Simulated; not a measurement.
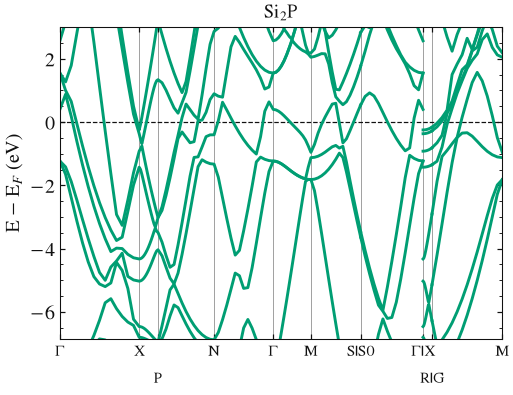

Band structure. Energies are counted from the Fermi level.

Question: Which Bravais lattice do the labels of the path belong to?

Answer: A body-centred tetragonal lattice: the path Γ–X–P–N–Γ–M–S|S0–Γ|X–R|G–M runs through the special points of its Brillouin zone.

Calculation on Si2P, space group I4/mmm, 3 atoms in the cell.

Method: DFT PBE, scalar-relativistic, plane waves, PAW, no spin polarisation, 20×20×20 k mesh, Gaussian smearing of 0.1 eV.

Question: Does this material conduct, going by its bands?

Answer: A metal: 5 bands cross the Fermi level along this path.

Question: Which levels at Γ lie nearest to the Fermi level?

Answer: At Γ the nearest levels lie 1.23 eV below and 0.40 eV above the Fermi level.

Question: On which lines of the path do bands cross the Fermi level?

Answer: Bands cross the Fermi level on Γ–X, X–P, P–N, N–Γ, Γ–M, M–S, S0–Γ and G–M, and not on X–R.

The structure is an invented one, so it need not be a known or stable phase.

Time and hardware: the PBE single point behind this (3 atoms in its input) needed 73 s of wall time on one thread of AMD EPYC 7R43 (Zen 3), with a peak memory of 0.78 GiB. The host was shared, and the program was a development build.
